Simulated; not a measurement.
A series of calculations on CH6GaP

## 1. Relaxation

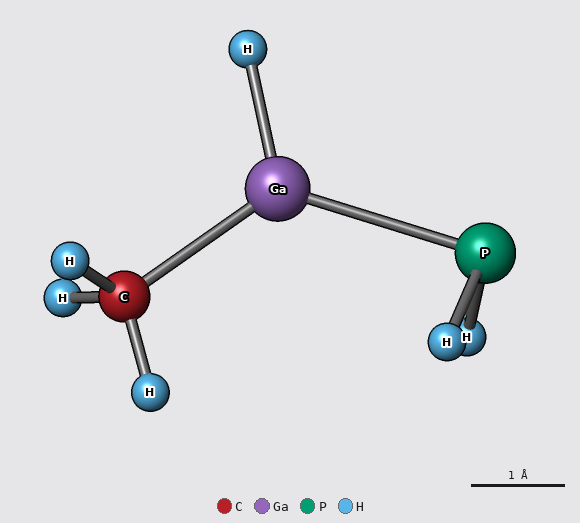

CH6GaP, before the relaxation. The picture is a ball-and-stick view, seen at a tilt.

The run was meant to prepare an end point of a later path (hydrogen shift) calculation, from a guessed geometry; whether the relaxed structure still is that end point isn't judged here.

Computed with an electronic-structure code, RKS B3LYP-D4/def2-SVP.

The input:
```yaml
crystal:
  periodic: [false, false, false]
  atoms:
    - { symbol: C, position_ang: [-0.82983, 1.06543, -0.63275] }
    - { symbol: Ga, position_ang: [0.79493, -0.157, -0.39518] }
    - { symbol: P, position_ang: [1.16876, -1.6086, 1.41682] }
    - { symbol: H, position_ang: [-0.53704, 2.11922, -0.6133] }
    - { symbol: H, position_ang: [-1.32217, 0.88428, -1.59276] }
    - { symbol: H, position_ang: [-1.56639, 0.90694, 0.16152] }
    - { symbol: H, position_ang: [1.87032, -0.08503, -1.5883] }
    - { symbol: H, position_ang: [0.04462, -2.34987, 1.02665] }
    - { symbol: H, position_ang: [0.3768, -0.77537, 2.21731] }
basis:
  gaussian: { orbitals: def2-SVP }
hamiltonian:
  xc: b3lyp
  dispersion: d4
relax:
  f_tol: 0.02
  max_steps: 50
```

Launched with:
```bash
dft run input.yaml --threads 2 --pin off --max-ram 3072MiB --backend cpu --events-out ev --progress --plain --runs-dir out
```

### Where does the relaxation end?

The largest move after the best rigid fit is that of H8, 1.19 Å. By element the largest moves are H 1.19 Å, P 0.52 Å, Ga 0.20 Å, C 0.15 Å. Among the contacts that change: C1–Ga2 2.047 → 1.981 Å, Ga2–H7 1.608 → 1.579 Å, P3–H8 1.402 → 1.428 Å, Ga2–P3 2.352 → 2.338 Å. Among the angles between lasting bonds that change: Ga2–P3–H8 89.1° → 95.5°, Ga2–P3–H9 89.0° → 95.4°, C1–Ga2–H7 114.7° → 121.1°. Among other motions, groups turn about Ga2–P3 by about 70°. The energy falls by 0.213 eV in 13 accepted moves (14 points after the start). Largest force component: 0.82 eV/Å at the start, 0.014 eV/Å at the end. The line search rejected the trial step at point 9 of the run, counted from 0. Cost: 26 s on 2 threads of Intel(R) Xeon(R) Platinum 8488C (Sapphire Rapids), with other jobs on the host, peak memory 0.22 GiB.

History of the run:

```json
{"step": "0", "E − E(0), eV": "0.0000", "largest force component, eV/Å": "0.8227", "note": ""}
{"step": "1", "E − E(0), eV": "-0.0586", "largest force component, eV/Å": "0.3872", "note": ""}
{"step": "2", "E − E(0), eV": "-0.0865", "largest force component, eV/Å": "0.1449", "note": ""}
{"step": "3", "E − E(0), eV": "-0.0895", "largest force component, eV/Å": "0.0829", "note": ""}
{"step": "4", "E − E(0), eV": "-0.1126", "largest force component, eV/Å": "0.3121", "note": ""}
{"step": "5", "E − E(0), eV": "-0.1135", "largest force component, eV/Å": "0.9409", "note": ""}
{"step": "6", "E − E(0), eV": "-0.1643", "largest force component, eV/Å": "0.1800", "note": ""}
{"step": "7", "E − E(0), eV": "-0.1882", "largest force component, eV/Å": "0.1174", "note": ""}
{"step": "8", "E − E(0), eV": "-0.1958", "largest force component, eV/Å": "0.1975", "note": ""}
{"step": "9", "E − E(0), eV": "-0.1888", "largest force component, eV/Å": "0.5546", "note": "rejected"}
{"step": "10", "E − E(0), eV": "-0.2077", "largest force component, eV/Å": "0.0996", "note": ""}
{"step": "11", "E − E(0), eV": "-0.2106", "largest force component, eV/Å": "0.0742", "note": ""}
{"step": "12", "E − E(0), eV": "-0.2120", "largest force component, eV/Å": "0.0833", "note": ""}
{"step": "13", "E − E(0), eV": "-0.2123", "largest force component, eV/Å": "0.0561", "note": ""}
{"step": "14", "E − E(0), eV": "-0.2125", "largest force component, eV/Å": "0.0139", "note": ""}
```

Final geometry:

```xyz
9

C    -0.8105    1.2147   -0.6237
Ga    0.5985   -0.1647   -0.4323
P     1.0082   -1.1710    1.6377
H    -0.3329    2.2008   -0.7553
H    -1.4156    1.0251   -1.5251
H    -1.4753    1.2618    0.2510
H     1.5742   -0.5035   -1.6265
H     1.2217   -2.4823    1.1139
H    -0.3681   -1.3808    1.9602
```

The end point in the same view:

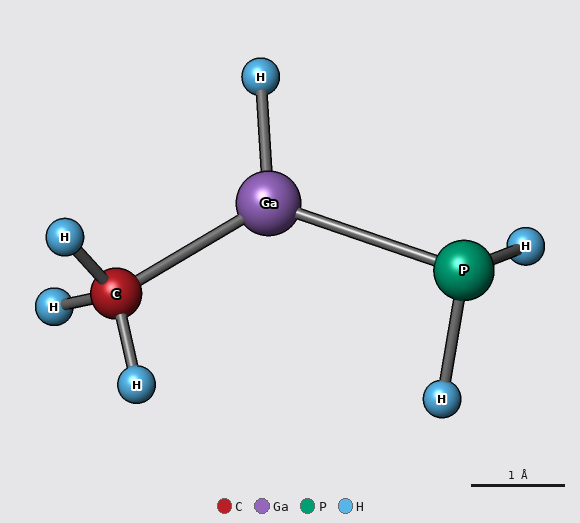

## 2. Relaxation

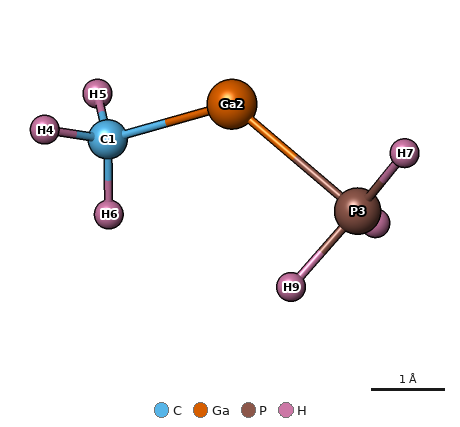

CH₆GaP, before the relaxation. A ball-and-stick model, seen at a tilt.

The run was meant to prepare an end point of a later path (hydrogen shift) calculation, from a guessed geometry; whether the relaxed structure still is that end point isn't judged here.

Computed with an electronic-structure code, RKS B3LYP-D4/def2-SVP.

Input
```yaml
crystal:
  periodic: [false, false, false]
  atoms:
    - { symbol: C, position_ang: [-0.82983, 1.06543, -0.63275] }
    - { symbol: Ga, position_ang: [0.79493, -0.157, -0.39518] }
    - { symbol: P, position_ang: [1.16876, -1.6086, 1.41682] }
    - { symbol: H, position_ang: [-0.53704, 2.11922, -0.6133] }
    - { symbol: H, position_ang: [-1.32217, 0.88428, -1.59276] }
    - { symbol: H, position_ang: [-1.56639, 0.90694, 0.16152] }
    - { symbol: H, position_ang: [2.5298, -1.84704, 1.19162] }
    - { symbol: H, position_ang: [0.04462, -2.34987, 1.02665] }
    - { symbol: H, position_ang: [0.3768, -0.77537, 2.21731] }
basis:
  gaussian: { orbitals: def2-SVP }
hamiltonian:
  xc: b3lyp
  dispersion: d4
relax:
  f_tol: 0.02
  max_steps: 50
```

Launched with:
```bash
dft run input.yaml --threads 2 --pin off --max-ram 3072MiB --backend cpu --events-out ev --progress --plain --runs-dir out
```

What does the optimiser find from here?

The atom that moves furthest after the best rigid fit is Ga2 (1.23 Å). By element the largest moves are Ga 1.23 Å, H 0.82 Å, P 0.35 Å, C 0.20 Å. Some distances before and after: Ga2–P3 2.352 → 3.100 Å, P3–H7 1.400 → 1.425 Å, C1–Ga2 2.047 → 2.066 Å, C1–H4 1.094 → 1.106 Å. Bonds break, among them: Ga2–P3 (2.35 → 3.10 Å). Among the angles between lasting bonds that change: H7–P3–H9 138.0° → 95.3°, H7–P3–H8 130.1° → 94.9°, H8–P3–H9 91.2° → 95.2°. Over 25 accepted moves (31 points after the start) the energy falls by 295.9 kJ/mol. The largest force component goes from 3.1 to 0.015 eV/Å. The line search rejected the trial steps at points 8, 11, 14, 26, 28, 30 of the run, counted from 0. The forces were under the threshold at step 20 (counted from 0), but the run went on from there.

History of the run:

| step | E − E(0), kJ/mol | largest force component, eV/Å | note |
| --- | --- | --- | --- |
| 0 | 0.00 | 3.0710 |  |
| 1 | -87.65 | 1.8971 |  |
| 2 | -145.18 | 0.9568 |  |
| 3 | -214.86 | 1.2600 |  |
| 4 | -256.34 | 1.3408 |  |
| 5 | -281.83 | 0.3640 |  |
| 6 | -288.21 | 0.3042 |  |
| 7 | -293.09 | 0.3215 |  |
| 8 | -292.55 | 0.3020 | rejected |
| 9 | -294.07 | 0.0475 |  |
| 10 | -294.32 | 0.0523 |  |
| 11 | -294.25 | 0.3174 | rejected |
| 12 | -294.63 | 0.0473 |  |
| 13 | -294.88 | 0.1113 |  |
| 14 | -294.88 | 0.2879 | rejected |
| 16 | -295.30 | 0.0404 |  |
| 17 | -295.48 | 0.1172 |  |
| 18 | -295.58 | 0.1260 |  |
| 19 | -295.71 | 0.0679 |  |
| 20 | -295.77 | 0.0133 |  |
| 21 | -295.80 | 0.0237 |  |
| 22 | -295.81 | 0.0451 |  |
| 23 | -295.83 | 0.0290 |  |
| 24 | -295.84 | 0.0036 |  |
| 25 | -295.86 | 0.0149 |  |
| 27 | -295.87 | 0.0209 |  |
| 28 | -295.86 | 0.0763 | rejected |
| 29 | -295.88 | 0.0214 |  |
| 30 | -295.88 | 0.0507 | rejected |
| 31 | -295.89 | 0.0151 |  |

Final geometry:

```xyz
9

C    -0.8731    1.1354   -0.8173
Ga    0.3139   -0.4144   -1.4927
P     0.9297   -1.3568    1.3954
H    -0.3019    1.8439   -0.1891
H    -1.2912    1.7026   -1.6689
H    -1.7208    0.7672   -0.2100
H     2.3253   -1.6265    1.5018
H     0.5362   -2.7249    1.4732
H     0.7415   -1.0886    2.7877
```

After the run, drawn alike:

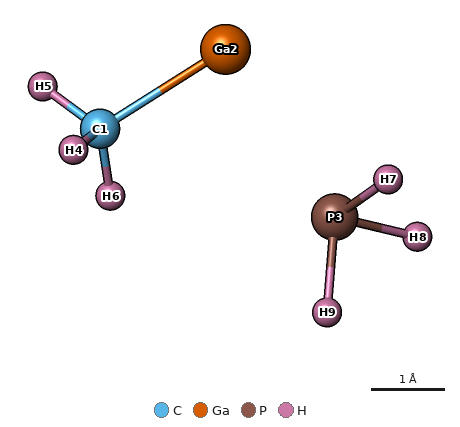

## 3. Path

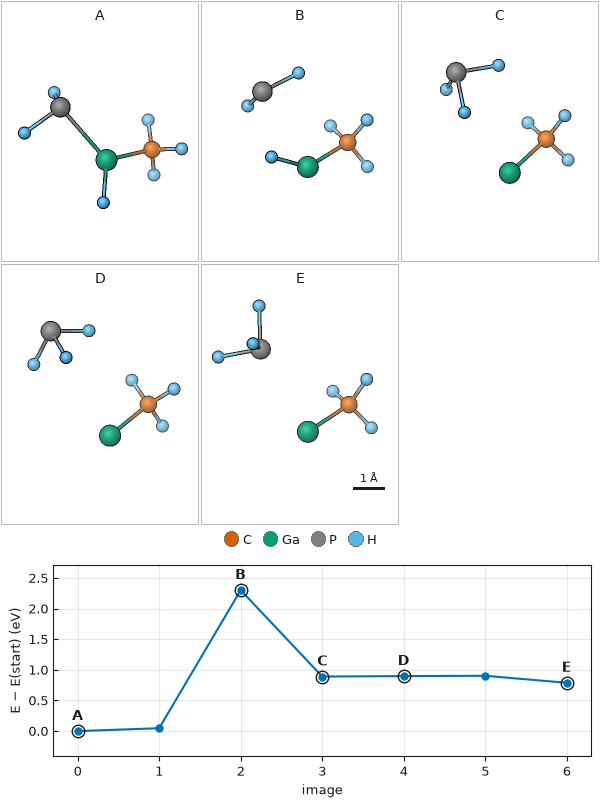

A nudged-elastic-band calculation for CH₆GaP. Images are numbered from 0 (start) to 6 (end). Frames A to E are images 0, 2, 3, 4, 6. A ball-and-stick model, seen at a tilt.

All numbers below come from an electronic-structure code, RKS B3LYP-D4/def2-SVP. Settings: 5 movable images; climbing image; force threshold 0.05 eV/Å; iteration limit 60; starting path through a guess of the saddle point.

Read off the barrier and say what moves.

Answer. The path has more than one stage, and so few images may leave a stage unresolved. Breaking: Ga–H (1.58 → 3.81 Å), Ga–P (2.34 → 3.10 Å). Forming: H–P (3.38 → 1.43 Å). The highest point, image 2, lies 2.30 eV above the start and 1.51 eV above the end; the end is at +0.79 eV relative to the start. The band converged in 18 iterations. The largest component of the band force went from 6.5 to 0.036 eV/Å. The climbing image converged on the top of the path. Its vibrational analysis gives one imaginary mode (881i cm⁻¹), as a transition state must have.

The run took 2.4 min on 2 threads of Intel(R) Xeon(R) Platinum 8488C (Sapphire Rapids) (shared host), peak memory 0.22 GiB.
